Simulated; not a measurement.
# NaAgP2N2: a short molecular-dynamics run

Aim: set NaAgP2N2 (a randomly packed cell, 12 atoms, not relaxed) in motion for 60 steps of 0.5 fs at constant energy, with velocities drawn for 100 K, and see how temperature, energy and positions respond.

Program: an electronic-structure code. Level of theory: DFT PBE, plane waves, PAW, scalar-relativistic, no spin polarisation. These are calculated values, not measurements.

## (1) The system as given

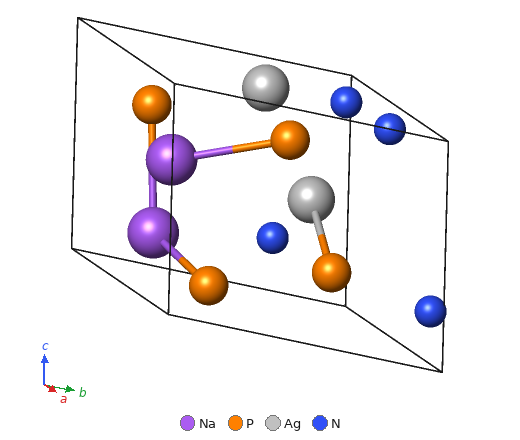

The starting structure, seen slightly off an axis (sodium purple, phosphorus orange, silver light grey, nitrogen blue). Each atom of the cell is drawn once.

As a file:

```cif
data_structure
_symmetry_space_group_name_H-M 'P 1'
_symmetry_Int_Tables_number 1
_cell_length_a 7.2694
_cell_length_b 7.0963
_cell_length_c 6.1286
_cell_angle_alpha 101.704
_cell_angle_beta 85.710
_cell_angle_gamma 73.717
_cell_volume 294.23
loop_
_atom_site_label
_atom_site_type_symbol
_atom_site_fract_x
_atom_site_fract_y
_atom_site_fract_z
_atom_site_occupancy
Na1 Na 0.62253 0.10454 0.57956 1
Na2 Na 0.27506 0.16902 0.18016 1
P1 P 0.76034 0.48398 0.79885 1
P2 P 0.66503 0.68117 0.24716 1
P3 P 0.13013 0.20412 0.70176 1
P4 P 0.70906 0.22027 0.08785 1
Ag1 Ag 0.30518 0.55314 0.91162 1
Ag2 Ag 0.25157 0.74856 0.46186 1
N1 N 0.87097 0.39037 0.38319 1
N2 N 0.74655 0.84987 0.93398 1
N3 N 0.00993 0.95267 0.86560 1
N4 N 0.96466 0.93715 0.22872 1
```

## (2) Molecular dynamics

File input.yaml:

```yaml
crystal:
  lattice:
    - [7.159844, 1.248597, -0.149956]
    - [0.781478, 6.98757, -0.959827]
    - [0.68063, -0.504998, 6.06974]
  atoms:
    - { symbol: Na, position: [0.622531, 0.104545, 0.579556] }
    - { symbol: Na, position: [0.27506, 0.169016, 0.180163] }
    - { symbol: P, position: [0.760339, 0.483976, 0.798853] }
    - { symbol: P, position: [0.665027, 0.681174, 0.247164] }
    - { symbol: P, position: [0.13013, 0.204121, 0.701761] }
    - { symbol: P, position: [0.709063, 0.220269, 0.087852] }
    - { symbol: Ag, position: [0.305182, 0.553138, 0.911621] }
    - { symbol: Ag, position: [0.251566, 0.748564, 0.461855] }
    - { symbol: "N", position: [0.87097, 0.390365, 0.383187] }
    - { symbol: "N", position: [0.746552, 0.849867, 0.933977] }
    - { symbol: "N", position: [0.009934, 0.952666, 0.865605] }
    - { symbol: "N", position: [0.964655, 0.937147, 0.228715] }
kpoints:
  mp_grid: { grid: [2, 2, 3] }
magnetization:
  spin_polarized: false
scf:
  occupations: { method: gaussian, width: 0.1 }
hamiltonian:
  pseudopotentials: { kind: paw }
  xc: pbe
basis:
  ecutwfc: 420
md:
  timestep: 0.5
  n_steps: 60
  ensemble: nve
  temperature: 100.0
  initial_velocities: maxwell_boltzmann
  seed: 750740
```

On the command line:

```console
dft run input.yaml --threads 2 --pin off --max-ram 2560MiB --backend cpu --events-out ev --progress --plain --runs-dir out
```

Standard output, cut to the lines that bear on the results:

```text
Warning: md: disabling space-group detection — thermal motion breaks the input geometry's symmetry, so no spatial operation reduces the k-mesh or symmetrises the density; time reversal is kept, so that k and −k are solved as one point where they differ and the mesh holds both, and exact [...]
Warning: RAYON_NUM_THREADS=2 ignored (pool sized by the plan → 2); use --threads N
[...]
Pseudopotentials: kind: paw
Pseudopotential: Na, paw, valence charge 9, recommended cutoff 420 eV (normal), Na.paw
Pseudopotential: P, paw, valence charge 5, recommended cutoff 420 eV (normal), P.paw
Pseudopotential: Ag, paw, valence charge 19, recommended cutoff 420 eV (normal), Ag.paw
Pseudopotential: N, paw, valence charge 5, recommended cutoff 420 eV (normal), N.paw
Functional definition: PBE
[...]
Crystal: 12 atoms, lattice volume = 294.232 Å³
Basis set: ecut = 420 eV, 5745 PW (Γ), exchange–correlation on 100×96×90 points (8 copies of the dense FFT grid, shifted against one another)
Bands: 60, of which v1, the nominal top of the filled ones, is band 48 counted from 1 (47 counted from 0)
Symmetry: 1 space group operations
k-points: 8 of 12 (time reversal used)
[...]
SCF iter   1: F=—  HF=-22691.654006 eV  |F-HF|=—  |Δ(HF+E_count)|=         —  Δρ=8.24e-3  dr2=2.18e-1  ethr=1.77e-3  ⟨swp⟩=6.8  Hψ=1765  notcnv=0
[...]
md step     0: t =     0.00 fs  T =   100.0 K  F+E_penalty+E_count = -22691.62581529 eV  E_kin = 0.142186 eV  conserved = -22691.48362929 eV  (10 SCF iters)
[...]
md step     1: t =     0.50 fs  T =    95.9 K  F+E_penalty+E_count = -22691.61997713 eV  E_kin = 0.136346 eV  conserved = -22691.48363100 eV  (7 SCF iters)
[...]
md step     2: t =     1.00 fs  T =    94.8 K  F+E_penalty+E_count = -22691.61843187 eV  E_kin = 0.134800 eV  conserved = -22691.48363162 eV  (7 SCF iters)
```

## (3) The output, continued

Output, continued, cut to the lines that bear on the results:

```text
[... from here on, the SCF cycles and remarks between the steps are left out ...]
md step     3: t =     1.50 fs  T =    96.7 K  F+E_penalty+E_count = -22691.62116855 eV  E_kin = 0.137537 eV  conserved = -22691.48363124 eV  (7 SCF iters)
[...]
md step    17: t =     8.50 fs  T =   464.7 K  F+E_penalty+E_count = -22692.14429752 eV  E_kin = 0.660798 eV  conserved = -22691.48349960 eV  (3 SCF iters)
[...]
md step    31: t =    15.50 fs  T =  1783.5 K  F+E_penalty+E_count = -22694.01896363 eV  E_kin = 2.535929 eV  conserved = -22691.48303496 eV  (4 SCF iters)
[...]
md step    45: t =    22.50 fs  T =  4826.7 K  F+E_penalty+E_count = -22698.34864898 eV  E_kin = 6.862937 eV  conserved = -22691.48571230 eV  (3 SCF iters)
[...]
md step    59: t =    29.50 fs  T =  4182.1 K  F+E_penalty+E_count = -22697.42551298 eV  E_kin = 5.946318 eV  conserved = -22691.47919523 eV  (5 SCF iters)
[...]
md step    60: t =    30.00 fs  T =  4407.4 K  F+E_penalty+E_count = -22697.75208424 eV  E_kin = 6.266645 eV  conserved = -22691.48543880 eV  (8 SCF iters)
SCF converged after 8 iterations
Free energy (F): -22697.752084 eV
[...]
E sigma→0 (E₀):  -22697.741179 eV
Entropy (-TS):   -0.021811 eV (-1.818 meV/atom)
Fermi energy:    3.743728 eV
[...]
--- Forces (eV/Å), atoms counted from 1 ---
  atom   1  Na     0.16312164     0.11839922    -0.10740864
  atom   2  Na    -0.21639872     0.20731351     0.04807310
  atom   3  P      1.04795838    -0.78367536     0.29804076
  atom   4  P     -0.20993189    -0.53709912    -0.87810171
  atom   5  P     -0.67160837     1.28526112     0.51837836
  atom   6  P     -6.06303314     6.67659330     3.28982979
  atom   7  Ag     0.02755746    -0.36418932    -0.05376964
  atom   8  Ag     0.20456435     0.16882990    -0.15472560
[...]
--- MD trajectory: 60 steps, t = 0.0 → 30.0 fs ---
  final state: T = 4407.4 K   F+E_penalty+E_count = -22697.75208424 eV   E_kin = 6.266645 eV
  conserved energy: peak-to-peak 2.177e-2 eV (1.814e-3 eV/atom) over 30.0 fs
```

It took 3.4 min on 2 threads of an Arm CPU, shared host; peak memory 0.64 GiB.

## (4) The trajectory

One step in 5; energies are changes from step 0; msd is the mean square displacement from the start, the centre of mass held:

| time (fs) | T (K) | potential energy change (meV/atom) | total energy change (meV/atom) | msd N (Å²) | msd P (Å²) | msd Na (Å²) | msd Ag (Å²) |
| --- | --- | --- | --- | --- | --- | --- | --- |
| 0.0 | 100 | 0.0 | 0.00 | 0.000 | 0.000 | 0.000 | 0.000 |
| 2.5 | 110 | -1.1 | 0.00 | 0.000 | 0.000 | 0.000 | 0.000 |
| 5.0 | 196 | -11.4 | 0.00 | 0.001 | 0.000 | 0.000 | 0.000 |
| 7.5 | 368 | -31.8 | 0.01 | 0.002 | 0.001 | 0.001 | 0.000 |
| 10.0 | 644 | -64.4 | 0.02 | 0.005 | 0.001 | 0.002 | 0.000 |
| 12.5 | 1052 | -112.8 | 0.03 | 0.012 | 0.003 | 0.003 | 0.000 |
| 15.0 | 1640 | -182.4 | 0.05 | 0.027 | 0.005 | 0.005 | 0.000 |
| 17.5 | 2463 | -279.9 | 0.06 | 0.053 | 0.009 | 0.008 | 0.000 |
| 20.0 | 3557 | -409.6 | 0.02 | 0.098 | 0.015 | 0.011 | 0.000 |
| 22.5 | 4827 | -560.2 | -0.17 | 0.170 | 0.024 | 0.016 | 0.000 |
| 25.0 | 5662 | -659.9 | -0.88 | 0.276 | 0.037 | 0.021 | 0.000 |
| 27.5 | 4670 | -541.8 | -0.34 | 0.404 | 0.053 | 0.027 | 0.001 |
| 30.0 | 4407 | -510.5 | -0.15 | 0.503 | 0.071 | 0.034 | 0.001 |

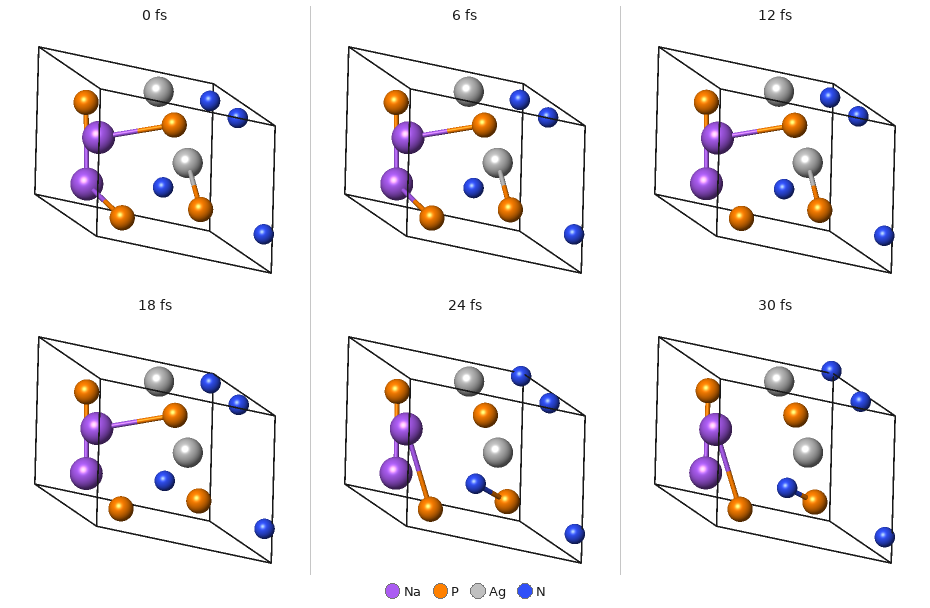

Six frames of the run, seen slightly off an axis. Each atom of the cell is drawn once. Atoms are followed across the cell's faces. Sticks join atoms within a bonding distance in each frame.

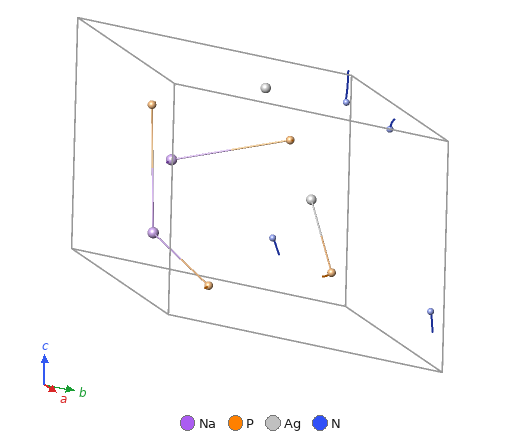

The track of every atom over the whole run, drawn from its starting place (pale balls).

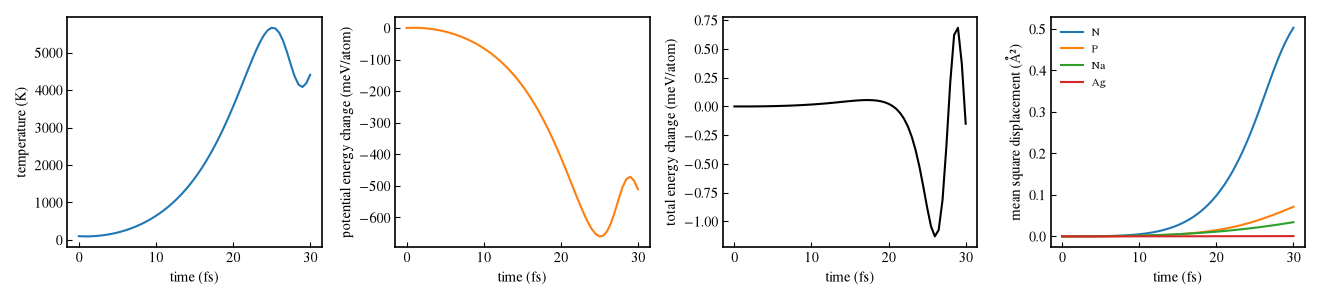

Traces against time; each panel has its own scale.

Bonds that form or break, judged by distance (formed within 1.15 times the sum of covalent radii and held on average over 10 fs, broken when stretched by half; pairs already stretched at the start don't count as bonds):

```csv
time (fs),bond,event
21.5,N11–N12,forms
22.0,P6–N11,forms
24.0,P4–N9,forms
```

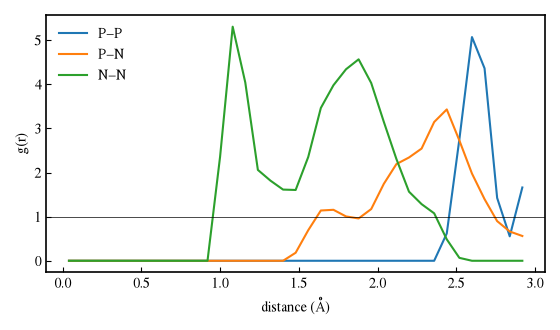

Pair distribution functions over the second half of the run, in bins of 0.08 Å, lightly smoothed, out to 3.0 Å.

First peaks of g(r) (not always the tallest), and, where a minimum follows, the mean number of second-named atoms round a first-named one up to the next minimum:

| pair | peak (Å) | height | minimum (Å) | neighbours |
| --- | --- | --- | --- | --- |
| P–P | 2.60 | 5.1 | - | - |
| P–N | 2.44 | 3.4 | - | - |
| N–N | 1.08 | 5.3 | 2.60 | 1.5 |

## (5) Positions and forces

Positions (Å) and forces (eV/Å):

```xyz
12
Lattice="7.160 1.249 -0.150 0.781 6.988 -0.960 0.681 -0.505 6.070" Properties=species:S:1:pos:R:3:forces:R:3 pbc="T T T" time_fs=4.0 T=152 dE=-0.0740
Na    4.943    1.200    3.318    0.431   -0.175   -0.059
Na    2.214    1.432    0.891   -0.608   -0.121   -0.012
P     6.370    3.932    4.267    0.933    0.113    0.275
P     5.456    5.461    0.738    0.912   -1.144   -0.649
P     1.561    1.240    4.040   -1.259    0.154    0.585
P     5.309    2.371    0.209    2.770   -0.618    0.258
Ag    3.237    3.790    4.958   -0.084   -0.038   -0.003
Ag    2.702    5.310    2.051   -0.127    0.584   -0.210
N     6.806    3.635    1.806   -2.124    0.541   -1.030
N     6.648    6.404    4.755    0.927   -0.353    1.115
N     1.402    6.223    4.357   -1.177    0.812    1.881
N     7.806    7.642    0.350   -0.595    0.246   -2.151
12
Lattice="7.160 1.249 -0.150 0.781 6.988 -0.960 0.681 -0.505 6.070" Properties=species:S:1:pos:R:3:forces:R:3 pbc="T T T" time_fs=7.5 T=368 dE=-0.3816
Na    4.953    1.186    3.312    0.417   -0.160   -0.060
Na    2.202    1.431    0.892   -0.614   -0.107   -0.009
P     6.377    3.936    4.265    0.902    0.089    0.333
P     5.454    5.452    0.727    0.970   -1.242   -0.585
P     1.549    1.246    4.039   -1.166    0.285    0.566
P     5.321    2.361    0.204    2.901   -0.724    0.264
Ag    3.236    3.793    4.959   -0.092   -0.065   -0.008
Ag    2.704    5.310    2.053   -0.098    0.558   -0.238
N     6.790    3.651    1.785   -2.188    0.598   -1.181
N     6.660    6.406    4.776    0.998   -0.263    1.063
N     1.389    6.222    4.390   -1.429    0.746    2.175
N     7.811    7.648    0.335   -0.601    0.284   -2.321
12
Lattice="7.160 1.249 -0.150 0.781 6.988 -0.960 0.681 -0.505 6.070" Properties=species:S:1:pos:R:3:forces:R:3 pbc="T T T" time_fs=11.0 T=789 dE=-0.9791
Na    4.966    1.170    3.305    0.392   -0.138   -0.060
Na    2.187    1.428    0.893   -0.619   -0.081   -0.006
P     6.388    3.940    4.264    0.856    0.086    0.415
P     5.456    5.439    0.715    1.051   -1.435   -0.439
P     1.532    1.253    4.040   -1.010    0.481    0.548
P     5.344    2.347    0.200    3.138   -0.873    0.316
Ag    3.235    3.796    4.960   -0.098   -0.119   -0.019
Ag    2.705    5.311    2.056   -0.035    0.509   -0.275
N     6.755    3.672    1.753   -2.309    0.708   -1.462
N     6.680    6.405    4.807    1.138   -0.144    0.978
N     1.364    6.228    4.442   -1.822    0.643    2.662
N     7.810    7.657    0.301   -0.681    0.364   -2.659
12
Lattice="7.160 1.249 -0.150 0.781 6.988 -0.960 0.681 -0.505 6.070" Properties=species:S:1:pos:R:3:forces:R:3 pbc="T T T" time_fs=15.0 T=1640 dE=-2.1884
Na    4.983    1.152    3.298    0.353   -0.105   -0.062
Na    2.166    1.425    0.894   -0.616   -0.031    0.000
P     6.404    3.945    4.265    0.815    0.093    0.507
P     5.463    5.416    0.698    1.190   -1.830   -0.125
P     1.508    1.263    4.044   -0.756    0.808    0.532
P     5.385    2.328    0.197    3.462   -1.089    0.424
Ag    3.233    3.800    4.961   -0.096   -0.217   -0.043
Ag    2.707    5.312    2.058    0.074    0.415   -0.320
N     6.692    3.704    1.701   -2.526    0.913   -1.918
N     6.714    6.403    4.852    1.435    0.115    0.806
N     1.316    6.241    4.530   -2.418    0.415    3.475
N     7.802    7.671    0.234   -0.916    0.514   -3.275
12
Lattice="7.160 1.249 -0.150 0.781 6.988 -0.960 0.681 -0.505 6.070" Properties=species:S:1:pos:R:3:forces:R:3 pbc="T T T" time_fs=19.0 T=3088 dE=-4.2479
Na    5.002    1.133    3.290    0.306   -0.065   -0.070
Na    2.140    1.422    0.895   -0.581    0.043    0.007
P     6.424    3.951    4.269    0.829    0.054    0.574
P     5.477    5.385    0.681    1.407   -2.488    0.341
P     1.481    1.277    4.050   -0.487    1.183    0.504
P     5.444    2.303    0.196    3.482   -1.146    0.652
Ag    3.232    3.803    4.962   -0.069   -0.330   -0.068
Ag    2.709    5.313    2.060    0.202    0.311   -0.331
N     6.601    3.745    1.628   -2.759    1.208   -2.419
N     6.765    6.402    4.906    1.809    0.548    0.541
N     1.241    6.258    4.655   -2.749   -0.025    4.196
N     7.783    7.690    0.131   -1.391    0.707   -3.928
12
Lattice="7.160 1.249 -0.150 0.781 6.988 -0.960 0.681 -0.505 6.070" Properties=species:S:1:pos:R:3:forces:R:3 pbc="T T T" time_fs=22.5 T=4827 dE=-6.7228
Na    5.021    1.116    3.283    0.262   -0.023   -0.085
Na    2.115    1.420    0.896   -0.499    0.120    0.018
P     6.445    3.956    4.275    0.868   -0.048    0.611
P     5.494    5.347    0.668    1.650   -3.240    0.727
P     1.455    1.294    4.058   -0.332    1.388    0.470
P     5.509    2.277    0.198    2.387   -0.517    1.114
Ag    3.230    3.806    4.963   -0.017   -0.407   -0.088
Ag    2.710    5.315    2.062    0.279    0.246   -0.272
N     6.496    3.793    1.543   -2.767    1.518   -2.714
N     6.825    6.406    4.958    1.746    0.793    0.221
N     1.152    6.273    4.802   -1.837   -0.572    3.211
N     7.755    7.714    0.007   -1.740    0.742   -3.214
12
Lattice="7.160 1.249 -0.150 0.781 6.988 -0.960 0.681 -0.505 6.070" Properties=species:S:1:pos:R:3:forces:R:3 pbc="T T T" time_fs=26.0 T=5525 dE=-7.7272
Na    5.041    1.099    3.275    0.199    0.032   -0.088
Na    2.087    1.418    0.897   -0.354    0.202    0.041
P     6.469    3.961    4.283    0.909   -0.238    0.596
P     5.517    5.298    0.657    1.667   -3.587    0.749
P     1.427    1.317    4.067   -0.357    1.345    0.413
P     5.582    2.250    0.204   -1.238    2.134    1.929
Ag    3.229    3.808    4.964    0.054   -0.452   -0.090
Ag    2.712    5.317    2.063    0.279    0.215   -0.171
N     6.369    3.853    1.435   -2.213    1.628   -2.500
N     6.899    6.416    5.012    0.279   -0.039   -0.404
N     1.049    6.284    4.969    0.035    0.629   -8.876
N     7.714    7.742   -0.139    0.740   -1.867    8.400
12
Lattice="7.160 1.249 -0.150 0.781 6.988 -0.960 0.681 -0.505 6.070" Properties=species:S:1:pos:R:3:forces:R:3 pbc="T T T" time_fs=30.0 T=4407 dE=-6.1263
Na    5.065    1.080    3.266    0.163    0.118   -0.107
Na    2.053    1.417    0.899   -0.216    0.207    0.048
P     6.502    3.966    4.294    1.048   -0.784    0.298
P     5.551    5.225    0.647   -0.210   -0.537   -0.878
P     1.394    1.349    4.080   -0.672    1.285    0.518
P     5.658    2.230    0.221   -6.063    6.677    3.290
Ag    3.227    3.809    4.965    0.028   -0.364   -0.054
Ag    2.715    5.320    2.064    0.205    0.169   -0.155
N     6.202    3.936    1.288    0.434   -1.179   -0.075
N     6.985    6.427    5.069   -0.465   -0.473   -0.560
N     0.925    6.308    5.043    0.049    1.450  -24.387
N     7.683    7.746   -0.193    5.699   -6.569   22.062
```

## (6) Results

| quantity | value |
| --- | --- |
| length | 60 steps of 0.5 fs |
| temperature, first and last step | 100 and 4407 K |
| temperature, second half | mean 3989 K, from 1640 to 5662 K |
| potential energy, second half | -461 meV/atom from the start |
| largest change of the total energy | 1.13 meV/atom |
| mean square displacement, second half | N 0.212, P 0.029, Na 0.017, Ag 0.000 Å² |

**Reading.** The temperature starts at 100 K and averages 3989 K in the second half, where it ranges from 1640 to 5662 K; the start was no minimum (force components up to 2.8 eV/Å), and the potential energy that it sheds (461 meV/atom) turns into motion. The total energy strays from its start by at most 1.13 meV/atom, 0.4 % of the mean kinetic energy, so a step of 0.5 fs is short enough over this time. The bonding pattern changes, first at 21.5 fs: N11–N12 forms. Over the second half N atoms stand 0.5 Å (root mean square) from where they began, and the farthest move is 0.9 Å. Averages from a run of 30 fs with 12 atoms are rough. The k-mesh is coarse.
